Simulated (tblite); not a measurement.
**Run report: C₂H₇F₃SSi₂, geometry relaxation (part 1 of 4)**

The run: geometry relaxation of C₂H₇F₃SSi₂, SMILES FC(F)(F)SC([SiH3])[SiH3]. Method and program: GFN2-xTB geometry optimisation, gas phase (tblite 0.8.0).

It belongs to a series of runs on one base structure; here: O replaced by S.

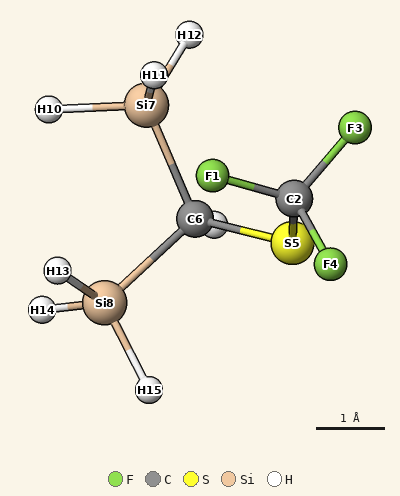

**Figure 1.** The starting structure (ball-and-stick view, seen at a tilt; atoms are numbered from 1 in the order of the input). Bond lengths as drawn: C–F 1.36 to 1.39 Å, C–H 1.11 Å, C–S 1.77 to 1.78 Å, C–Si 1.85 to 1.86 Å and H–Si 1.46 to 1.49 Å.

## Summary

```csv
quantity,value
outcome,converged
total energy,−782.1535 eV
hardware,"1 CPU thread, shared host"
wall time,1.4 s
peak memory,0.18 GiB
```

## Input
```
{"job": {"kind": "relax", "xc": "GFN2-xTB", "basis": "xTB"}, "charge": 0, "multiplicity": 1}
F      1.591200    -0.209900     1.570900
C      2.249000     0.170300     0.440000
F      2.860300     1.402700     0.605800
F      3.314000    -0.715700     0.290100
S      1.303500     0.146300    -1.057200
C     -0.471800     0.190800    -0.891100
Si    -1.103500     1.246200     0.484900
Si    -1.122100    -1.532300    -0.622900
H     -0.900500     0.587100    -1.837500
H     -2.437500     0.720200     0.888500
H     -0.213900     1.204200     1.653900
H     -1.247100     2.660700     0.131700
H     -0.973800    -1.818700     0.827500
H     -2.535300    -1.615800    -1.055900
H     -0.317000    -2.428300    -1.450400
```

The first line tells a small driver script what to run in tblite; the rest is the geometry in Å.

Command:
```bash
OMP_NUM_THREADS=1 python <driver script> task.json out
```

## The program's output
```
step      E/eV     max force
  0    -781.41295    2.272
  1    -781.66989    1.269
  2    -781.77979    0.813
  3    -781.81324    0.620
  4    -781.84882    0.314
  5    -781.85956    0.370
  6    -781.88017    0.401
  7    -781.89366    0.371
  8    -781.91375    0.353
  9    -781.93204    0.330
 10    -781.94674    0.307
 11    -781.95746    0.287
 12    -781.96921    0.293
 13    -781.98325    0.315
 14    -781.99639    0.308
 15    -782.00539    0.238
 16    -782.01188    0.174
 17    -782.01752    0.185
 18    -782.02266    0.210
 19    -782.02773    0.203
 20    -782.03397    0.272
 21    -782.04247    0.300
 22    -782.05225    0.239
 23    -782.06003    0.203
 24    -782.06457    0.157
 25    -782.06779    0.163
 26    -782.07187    0.182
 27    -782.07746    0.174
 28    -782.08337    0.207
 29    -782.08841    0.184
 30    -782.09370    0.154
 31    -782.09884    0.166
 32    -782.10274    0.136
 33    -782.10581    0.233
 34    -782.10840    0.137
 35    -782.11050    0.111
 36    -782.11158    0.094
 37    -782.11255    0.059
 38    -782.11318    0.057
 39    -782.11378    0.058
 40    -782.11425    0.059
 41    -782.11464    0.050
 42    -782.11503    0.064
 43    -782.11543    0.055
 44    -782.11575    0.042
 45    -782.11599    0.043
 46    -782.11624    0.059
 47    -782.11664    0.082
 48    -782.11727    0.088
 49    -782.11805    0.068
 50    -782.11879    0.077
 51    -782.11938    0.074
 52    -782.11999    0.089
 53    -782.12082    0.095
 54    -782.12210    0.128
 55    -782.12404    0.154
 56    -782.12671    0.143
 57    -782.12974    0.138
 58    -782.13230    0.134
 59    -782.12961    0.370
 60    -782.13510    0.110
 61    -782.13628    0.106
 62    -782.13993    0.156
 63    -782.14178    0.101
 64    -782.14314    0.079
 65    -782.14478    0.085
 66    -782.14540    0.084
 67    -782.14652    0.076
 68    -782.14841    0.093
 69    -782.14963    0.093
 70    -782.15028    0.056
 71    -782.15070    0.042
 72    -782.15095    0.041
 73    -782.15121    0.037
 74    -782.15147    0.039
 75    -782.15172    0.048
 76    -782.15196    0.048
 77    -782.15217    0.033
 78    -782.15233    0.027
 79    -782.15242    0.016
 80    -782.15246    0.018
 81    -782.15250    0.016
 82    -782.15255    0.020
 83    -782.15260    0.018
 84    -782.15265    0.016
 85    -782.15268    0.014
 86    -782.15271    0.014
 87    -782.15276    0.017
 88    -782.15281    0.018
 89    -782.15288    0.020
 90    -782.15294    0.020
 91    -782.15300    0.020
 92    -782.15308    0.026
 93    -782.15319    0.028
 94    -782.15330    0.026
 95    -782.15339    0.023
 96    -782.15344    0.021
 97    -782.15347    0.012
 98    -782.15348    0.009
```

## Trajectory as extended XYZ (Å, eV, eV/Å), 54 of the 99 frames kept, from step=0 to step=98
```
15
Properties=species:S:1:pos:R:3:forces:R:3 step=0 energy=-781.41295
F     1.5912   -0.2099    1.5709    0.9900   0.5280  -0.9110
C     2.2490    0.1703    0.4400    1.1880  -0.2830   1.0400
F     2.8603    1.4027    0.6058   -0.8480  -1.3750   0.3700
F     3.3140   -0.7157    0.2901   -1.3040   1.0450   0.2940
S     1.3035    0.1463   -1.0572    0.8180   0.0910  -1.8060
C    -0.4718    0.1908   -0.8911   -0.8620   0.2610  -0.5170
Si   -1.1035    1.2462    0.4849   -0.8240   1.3220   1.6540
Si   -1.1221   -1.5323   -0.6229   -0.4730  -1.5550   0.2590
H    -0.9005    0.5871   -1.8375    0.8310  -0.1500   0.3690
H    -2.4375    0.7202    0.8885    0.3860   0.1590  -0.1850
H    -0.2139    1.2042    1.6539   -0.2340   0.0230  -0.1670
H    -1.2471    2.6607    0.1317    0.0680  -0.0780  -0.1680
H    -0.9738   -1.8187    0.8275   -0.0400  -0.0390  -0.4340
H    -2.5353   -1.6158   -1.0559    0.3080   0.1080   0.1580
H    -0.3170   -2.4283   -1.4504   -0.0030  -0.0560   0.0450
15
Properties=species:S:1:pos:R:3:forces:R:3 step=2 energy=-781.77979
F     1.6213   -0.1938    1.5493    0.0360   0.0430   0.1630
C     2.2801    0.1631    0.4559   -0.4410   0.0280  -0.6830
F     2.8329    1.3624    0.6240   -0.1150   0.1910   0.4390
F     3.2789   -0.6882    0.3011    0.3960  -0.3770   0.0600
S     1.3270    0.1509   -1.1188   -0.0840   0.1350  -0.4990
C    -0.4979    0.1947   -0.8895   -0.0370  -0.1080   0.4630
Si   -1.1280    1.2851    0.5321   -0.0470   0.2300   0.1210
Si   -1.1347   -1.5785   -0.6164    0.0580  -0.1620  -0.0640
H    -0.8734    0.5856   -1.8336    0.3190   0.0240  -0.0550
H    -2.4272    0.7255    0.8834   -0.1170   0.0360   0.0270
H    -0.2200    1.2054    1.6528    0.0280   0.0480   0.2440
H    -1.2455    2.6642    0.1241   -0.0140   0.3490  -0.1840
H    -0.9752   -1.8220    0.8142   -0.0150  -0.1750  -0.0070
H    -2.5271   -1.6128   -1.0504   -0.0660  -0.0100   0.0540
H    -0.3156   -2.4337   -1.4502    0.0970  -0.2510  -0.0780
15
Properties=species:S:1:pos:R:3:forces:R:3 step=4 energy=-781.84882
F     1.6319   -0.1866    1.5465   -0.1600  -0.0890  -0.2550
C     2.2692    0.1596    0.4253    0.0620  -0.0600  -0.0500
F     2.8160    1.3597    0.6534   -0.1320   0.0350   0.0060
F     3.2867   -0.6980    0.3069   -0.0070  -0.0090  -0.1090
S     1.3275    0.1610   -1.1628   -0.1780   0.1220   0.1960
C    -0.5060    0.1906   -0.8657    0.2100  -0.0100   0.0570
Si   -1.1368    1.3110    0.5526    0.1210   0.0480  -0.1230
Si   -1.1342   -1.6008   -0.6187    0.1260   0.1130  -0.0810
H    -0.8455    0.5849   -1.8314    0.1260  -0.0750   0.2010
H    -2.4322    0.7297    0.8839   -0.1220   0.0740   0.0420
H    -0.2205    1.2093    1.6679   -0.0230   0.0940   0.2040
H    -1.2458    2.6867    0.1104   -0.0100   0.2120  -0.1090
H    -0.9765   -1.8349    0.8106   -0.0080  -0.2070   0.0510
H    -2.5290   -1.6128   -1.0455   -0.0610  -0.0410   0.0290
H    -0.3092   -2.4513   -1.4552    0.0550  -0.2080  -0.0580
15
Properties=species:S:1:pos:R:3:forces:R:3 step=6 energy=-781.88017
F     1.6237   -0.1914    1.5250   -0.2270  -0.2180  -0.2480
C     2.2678    0.1544    0.4070    0.0990   0.0220   0.2020
F     2.7973    1.3603    0.6680   -0.0420  -0.0660  -0.1630
F     3.2902   -0.7032    0.3004   -0.1110   0.1530  -0.1610
S     1.3171    0.1759   -1.1709    0.1650   0.0840   0.1970
C    -0.4947    0.1877   -0.8474    0.0680   0.0190   0.0570
Si   -1.1333    1.3290    0.5555   -0.0020   0.0660   0.0320
Si   -1.1248   -1.6057   -0.6254    0.0320  -0.0610   0.0280
H    -0.8221    0.5792   -1.8155   -0.0370  -0.0300   0.1160
H    -2.4419    0.7392    0.8866    0.1140   0.1850  -0.0340
H    -0.2241    1.2195    1.6906   -0.1540   0.1400   0.0140
H    -1.2464    2.7131    0.0952    0.0290  -0.0600  -0.0180
H    -0.9779   -1.8581    0.8109   -0.0050  -0.1630  -0.1030
H    -2.5330   -1.6160   -1.0403    0.1190  -0.0250   0.0440
H    -0.3024   -2.4761   -1.4615   -0.0500  -0.0480   0.0370
15
Properties=species:S:1:pos:R:3:forces:R:3 step=7 energy=-781.89366
F     1.6140   -0.1988    1.5095   -0.2240  -0.2550  -0.1510
C     2.2687    0.1526    0.4020    0.0070   0.0500   0.1670
F     2.7879    1.3601    0.6710    0.0290  -0.0530  -0.1410
F     3.2903   -0.7031    0.2935   -0.0690   0.1560  -0.1390
S     1.3147    0.1849   -1.1686    0.2920   0.0670   0.0860
C    -0.4869    0.1866   -0.8374   -0.0300   0.0120   0.0830
Si   -1.1308    1.3380    0.5562   -0.0510   0.0730   0.0940
Si   -1.1190   -1.6079   -0.6282   -0.0020  -0.1360   0.0730
H    -0.8122    0.5757   -1.8052   -0.0960  -0.0030   0.0600
H    -2.4446    0.7477    0.8874    0.1840   0.2140  -0.0600
H    -0.2290    1.2275    1.7020   -0.1870   0.1570  -0.0520
H    -1.2461    2.7247    0.0876    0.0480  -0.1540   0.0140
H    -0.9786   -1.8728    0.8092    0.0020  -0.1400  -0.1470
H    -2.5326   -1.6181   -1.0370    0.1830  -0.0130   0.0420
H    -0.3002   -2.4891   -1.4639   -0.0860   0.0240   0.0710
15
Properties=species:S:1:pos:R:3:forces:R:3 step=9 energy=-781.93204
F     1.5717   -0.2373    1.4572   -0.0670  -0.2080   0.0810
C     2.2672    0.1495    0.3918   -0.2130   0.0420  -0.0540
F     2.7632    1.3586    0.6758    0.1500  -0.0070   0.1210
F     3.2899   -0.6949    0.2658    0.0860   0.0840   0.0200
S     1.3242    0.2164   -1.1612    0.1890   0.0320  -0.2690
C    -0.4662    0.1830   -0.8014   -0.1180  -0.0320   0.0300
Si   -1.1257    1.3689    0.5628   -0.0380  -0.0040   0.0740
Si   -1.1012   -1.6222   -0.6321   -0.0020  -0.1140   0.1210
H    -0.7892    0.5655   -1.7709   -0.2130   0.0290  -0.0180
H    -2.4425    0.7864    0.8862    0.1420   0.1880  -0.0710
H    -0.2548    1.2620    1.7341   -0.1410   0.1760  -0.0830
H    -1.2418    2.7502    0.0653    0.0850  -0.2340   0.0480
H    -0.9802   -1.9266    0.7963    0.0360  -0.1070  -0.0810
H    -2.5203   -1.6252   -1.0249    0.2040   0.0160  -0.0020
H    -0.2988   -2.5262   -1.4666   -0.1010   0.1400   0.0820
15
Properties=species:S:1:pos:R:3:forces:R:3 step=11 energy=-781.95746
F     1.5416   -0.2744    1.4265    0.0950  -0.0340   0.0130
C     2.2567    0.1494    0.3852   -0.0580  -0.0180  -0.1100
F     2.7561    1.3548    0.6860    0.0120  -0.0750   0.2700
F     3.2921   -0.6821    0.2498    0.0410   0.0350   0.1010
S     1.3392    0.2381   -1.1712   -0.1800   0.0200  -0.2230
C    -0.4585    0.1793   -0.7801    0.0340  -0.0270  -0.1150
Si   -1.1231    1.3865    0.5696    0.1110  -0.1280  -0.1080
Si   -1.0894   -1.6361   -0.6270    0.0670   0.1040   0.0690
H    -0.7900    0.5603   -1.7492   -0.2310  -0.0030   0.0080
H    -2.4336    0.8225    0.8811   -0.1060   0.0610  -0.0180
H    -0.2794    1.2954    1.7495    0.0200   0.1430   0.0610
H    -1.2334    2.7512    0.0544    0.0860  -0.0620  -0.0130
H    -0.9786   -1.9679    0.7847    0.0640  -0.1190   0.1290
H    -2.5000   -1.6287   -1.0178    0.0440   0.0240  -0.0520
H    -0.3040   -2.5405   -1.4635    0.0000   0.0790  -0.0120
15
Properties=species:S:1:pos:R:3:forces:R:3 step=13 energy=-781.98325
F     1.5223   -0.3121    1.4002    0.1040   0.1020  -0.1590
C     2.2428    0.1486    0.3731    0.1930  -0.0410   0.0120
F     2.7513    1.3434    0.7174   -0.2310  -0.1200   0.1770
F     3.2964   -0.6657    0.2436   -0.0710  -0.0350   0.0020
S     1.3418    0.2589   -1.1994   -0.1980   0.0250   0.1040
C    -0.4510    0.1741   -0.7724    0.0830   0.0230  -0.1610
Si   -1.1125    1.3903    0.5682    0.1140  -0.1420  -0.0900
Si   -1.0741   -1.6416   -0.6140    0.0590   0.1200   0.0620
H    -0.8150    0.5558   -1.7305   -0.1850  -0.0420  -0.0040
H    -2.4323    0.8617    0.8737   -0.2000  -0.0340  -0.0060
H    -0.3009    1.3391    1.7663    0.1360   0.0680   0.1260
H    -1.2171    2.7428    0.0444    0.0910   0.1080  -0.1010
H    -0.9709   -2.0148    0.7844    0.0790  -0.0750   0.1920
H    -2.4755   -1.6291   -1.0163   -0.0830   0.0370  -0.0590
H    -0.3097   -2.5434   -1.4607    0.1090   0.0070  -0.0940
15
Properties=species:S:1:pos:R:3:forces:R:3 step=15 energy=-782.00539
F     1.5070   -0.3447    1.3636   -0.0220   0.0360  -0.1070
C     2.2380    0.1455    0.3588    0.1180  -0.0210   0.0770
F     2.7304    1.3272    0.7603   -0.2360  -0.0020   0.0340
F     3.2990   -0.6545    0.2351   -0.0250  -0.1040  -0.1280
S     1.3347    0.2829   -1.2213    0.0470   0.0390   0.2180
C    -0.4396    0.1700   -0.7702   -0.0720   0.0370  -0.0400
Si   -1.0969    1.3896    0.5648   -0.0490   0.0460   0.1010
Si   -1.0553   -1.6435   -0.5976   -0.0170  -0.0900   0.0500
H    -0.8478    0.5482   -1.7116   -0.0940  -0.0590  -0.0520
H    -2.4420    0.9000    0.8655   -0.0280  -0.0340  -0.0490
H    -0.3148    1.3871    1.7915    0.1050  -0.0100  -0.0180
H    -1.1949    2.7431    0.0265    0.1170   0.0230  -0.0900
H    -0.9584   -2.0674    0.7938    0.0800   0.0340   0.0550
H    -2.4559   -1.6275   -1.0172   -0.0300   0.0460  -0.0040
H    -0.3080   -2.5478   -1.4639    0.1070   0.0610  -0.0490
15
Properties=species:S:1:pos:R:3:forces:R:3 step=17 energy=-782.01752
F     1.4960   -0.3609    1.3371   -0.0800  -0.1260   0.0700
C     2.2412    0.1419    0.3535   -0.1170  -0.0170   0.0080
F     2.7033    1.3199    0.7861   -0.0290   0.0700   0.0090
F     3.2998   -0.6562    0.2216    0.0260  -0.0210  -0.0870
S     1.3329    0.2997   -1.2195    0.0530   0.0490   0.0350
C    -0.4382    0.1695   -0.7681   -0.1550  -0.0050   0.1000
Si   -1.0920    1.3948    0.5694   -0.0830   0.1080   0.0700
Si   -1.0457   -1.6507   -0.5873   -0.0260  -0.0920  -0.0060
H    -0.8677    0.5396   -1.7040   -0.0050  -0.0560  -0.0410
H    -2.4494    0.9181    0.8584    0.0660  -0.0120  -0.0490
H    -0.3152    1.4115    1.8050    0.0540  -0.0410  -0.1020
H    -1.1756    2.7471    0.0100    0.1170  -0.0690  -0.0360
H    -0.9467   -2.0940    0.8021    0.0720   0.0780  -0.0260
H    -2.4480   -1.6240   -1.0170    0.0420   0.0260   0.0420
H    -0.2992   -2.5482   -1.4692    0.0660   0.1070   0.0130
15
Properties=species:S:1:pos:R:3:forces:R:3 step=18 energy=-782.02266
F     1.4896   -0.3706    1.3273   -0.0540  -0.1690   0.1120
C     2.2407    0.1398    0.3527   -0.1750  -0.0150  -0.0080
F     2.6900    1.3182    0.7972    0.0430   0.0320   0.0080
F     3.3001   -0.6576    0.2132   -0.0040   0.0560  -0.0330
S     1.3334    0.3079   -1.2163   -0.0500   0.0470  -0.0460
C    -0.4420    0.1695   -0.7657   -0.1220  -0.0190   0.1130
Si   -1.0920    1.3991    0.5732   -0.0460   0.0740   0.0030
Si   -1.0425   -1.6560   -0.5826   -0.0040  -0.0220  -0.0280
H    -0.8777    0.5343   -1.7023    0.0440  -0.0580  -0.0020
H    -2.4511    0.9250    0.8538    0.0550  -0.0090  -0.0290
H    -0.3131    1.4205    1.8076    0.0430  -0.0500  -0.1020
H    -1.1636    2.7466    0.0019    0.1050  -0.0530  -0.0260
H    -0.9393   -2.1026    0.8056    0.0650   0.0800  -0.0350
H    -2.4437   -1.6215   -1.0161    0.0410   0.0070   0.0540
H    -0.2932   -2.5447   -1.4713    0.0590   0.0990   0.0210
15
Properties=species:S:1:pos:R:3:forces:R:3 step=20 energy=-782.03397
F     1.4777   -0.3985    1.3175    0.0450  -0.1380   0.0700
C     2.2306    0.1349    0.3542   -0.1440  -0.0080   0.0000
F     2.6668    1.3139    0.8193    0.0490  -0.1180   0.0000
F     3.2977   -0.6549    0.1964   -0.1150   0.1730   0.0530
S     1.3279    0.3247   -1.2109   -0.2620   0.0280  -0.0680
C    -0.4581    0.1690   -0.7594    0.0430  -0.0260   0.0450
Si   -1.0942    1.4075    0.5791    0.0560  -0.0390  -0.1220
Si   -1.0372   -1.6650   -0.5734    0.0520   0.1230  -0.0370
H    -0.8996    0.5200   -1.7015    0.1060  -0.0470   0.0820
H    -2.4522    0.9352    0.8426   -0.0230  -0.0020   0.0280
H    -0.3031    1.4330    1.8030    0.0350  -0.0650  -0.0490
H    -1.1316    2.7399   -0.0149    0.0620   0.0650  -0.0420
H    -0.9189   -2.1100    0.8124    0.0440   0.0580  -0.0220
H    -2.4337   -1.6154   -1.0120   -0.0160  -0.0430   0.0610
H    -0.2766   -2.5264   -1.4744    0.0670   0.0390   0.0010
```

Hardware used: one thread of Arm Neoverse N1. The machine was shared with other jobs.
